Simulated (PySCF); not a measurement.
C5H11FO3Si

The calculation's input:

```
{"job": {"kind": "nmr", "xc": "PBE0", "basis": "pcSseg-1"}, "charge": 0, "multiplicity": 1}
C     -1.129564    -0.358371     1.293133
C     -0.924275    -0.707182    -0.177213
C     -2.132036    -0.280323    -1.005103
F     -2.019870    -0.739081    -2.295075
C      0.394414    -0.108685    -0.736204
O      1.461186    -0.890445    -0.350021
Si     2.729978    -0.613185     0.638074
C      0.580862     1.329026    -0.300376
O      1.442578     1.692765     0.453193
O     -0.300033     2.168319    -0.844695
H     -1.952436    -0.936270     1.707537
H     -1.357432     0.699270     1.414377
H     -0.228642    -0.587116     1.855730
H     -0.806022    -1.791320    -0.277517
H     -3.051286    -0.713369    -0.597710
H     -2.221080     0.808029    -1.066104
H      0.334421    -0.120376    -1.836121
H      3.682875     0.361043     0.116424
H      3.265168    -1.969285     0.546236
H      2.345145    -0.305562     2.014906
H     -0.122873     3.079061    -0.553942
```

Run with:

```sh
OMP_NUM_THREADS=1 python probes_run.py task.json out
```

Geometry: GFN2-xTB.

All numbers below come from PySCF 2.14.0, PBE0/pcSseg-1, SCF density, gas phase, non-relativistic.

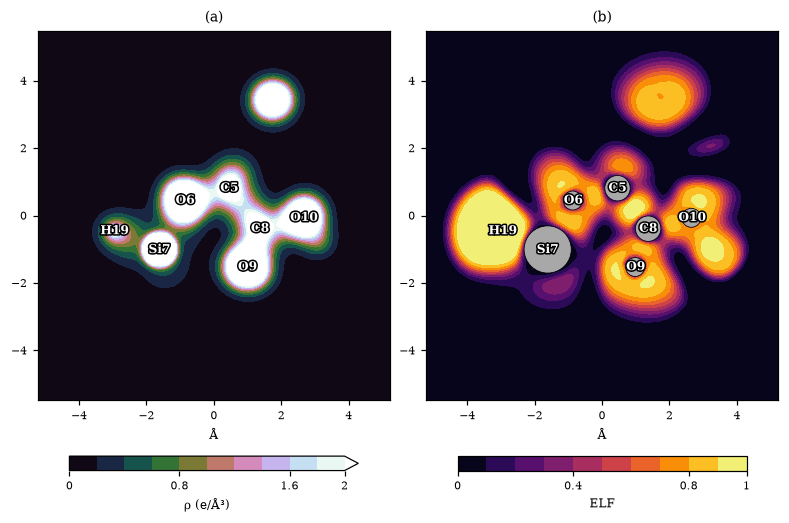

Figure 1. (a) electron density; (b) ELF on the plane of atoms O6, Si7 and H19. Grey discs cover the atomic cores in the ELF map.

> Read the bonding off the picture.

- Atoms in the plane: C, O, Si and H.
- C–O (1.20 Å): ρ at the midpoint is about 3.4 e/Å³; the ELF peaks at about 0.85 between the atoms: a multiple bond.
- C–C (1.51 Å): ρ is about 1.8 e/Å³ halfway; the ELF peaks at about 0.95 between the atoms: localised, covalent bonding.
- Si–O (1.63 Å): ρ at the midpoint is about 1.1 e/Å³; the ELF peaks at about 0.85 between the atoms, as expected for a shared but strongly polarised pair.
- C–O (1.33 Å): the density is about 2.5 e/Å³ at the midpoint; the ELF peaks at about 0.90 between the atoms, as expected for a shared but strongly polarised pair.
- C–O (1.38 Å): ρ is about 2.2 e/Å³ halfway, with its minimum of 1.9 e/Å³ about 0.5 Å from C; the ELF peaks at about 0.90 between the atoms: a polar covalent bond.
- The ELF also peaks beside O9, O6 and F4, away from the bonds: lone-pair regions.

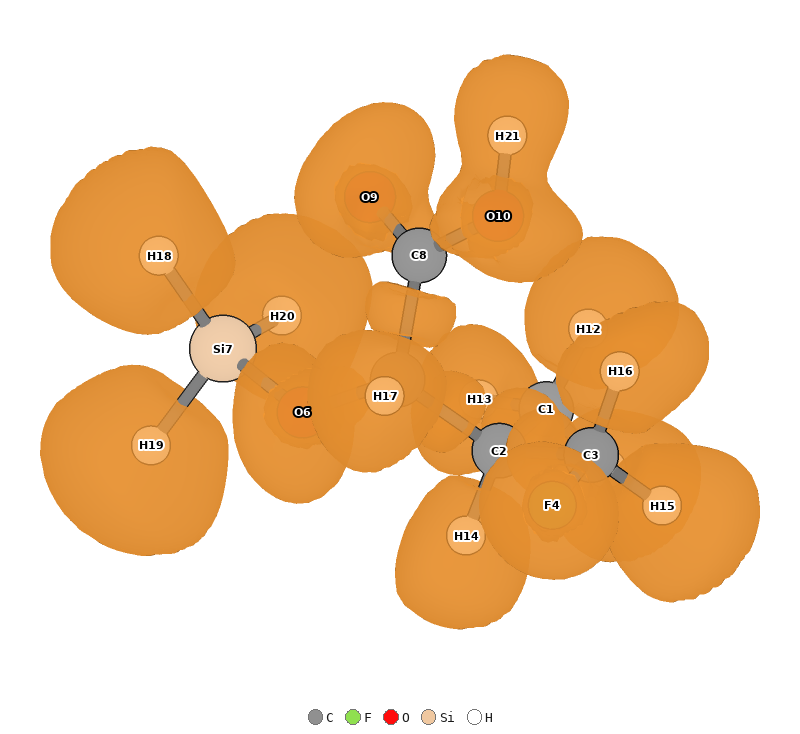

Figure 2. Isosurface of the ELF at 0.75 (orange), seen at a tilt. Core shells and regions of very low density are left out.

> Describe the localisation domains.

The surface consists of four regions between bonded C–C atoms (shared pairs), ten regions around hydrogen nuclei, one region on F in which the atom's valence shell and bonds are merged, two regions on O in which the atom's valence shell and bonds are merged and one joined region spread over several atoms (H, O), in which their bonds and any lone pairs are merged. Profiles from the grid: C–F (1.37 Å): the ELF peaks at about 0.85 between the atoms; a polar covalent bond.

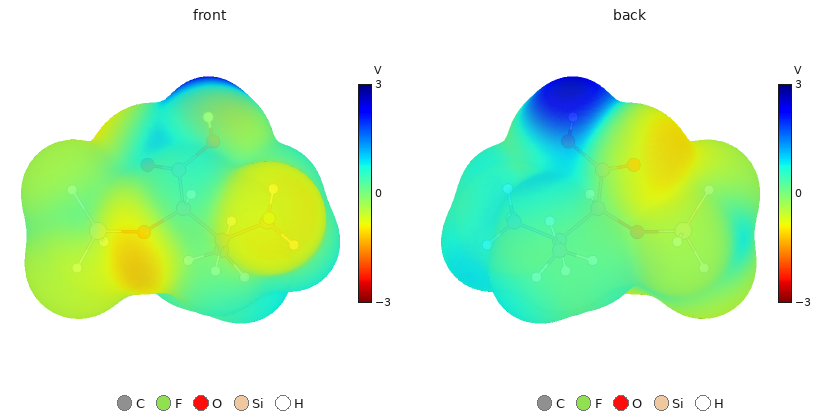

Figure 3. The electrostatic potential painted on the density surface at 0.001 e/bohr³, seen from the front and from behind; the colour scale runs from red (negative) to blue (positive).

> Which sites attract a positive test charge, and which a negative one?

A positive charge is drawn to the negative regions and a negative charge to the positive ones. The most negative region (about −1.1 V) lies over O6, the most positive (about +2.5 V) over H21. O6 is a likely acceptor of a hydrogen bond.

> How polar is the molecule by this calculation?

Its dipole moment is 3.23 D.

Timing: the PBE0/pcSseg-1 NMR shielding run behind this (21 atoms in its input) needed 2 min of wall time on one thread of Arm Neoverse N1, with a peak memory of 1.1 GiB. The host was shared, so the time is rough.
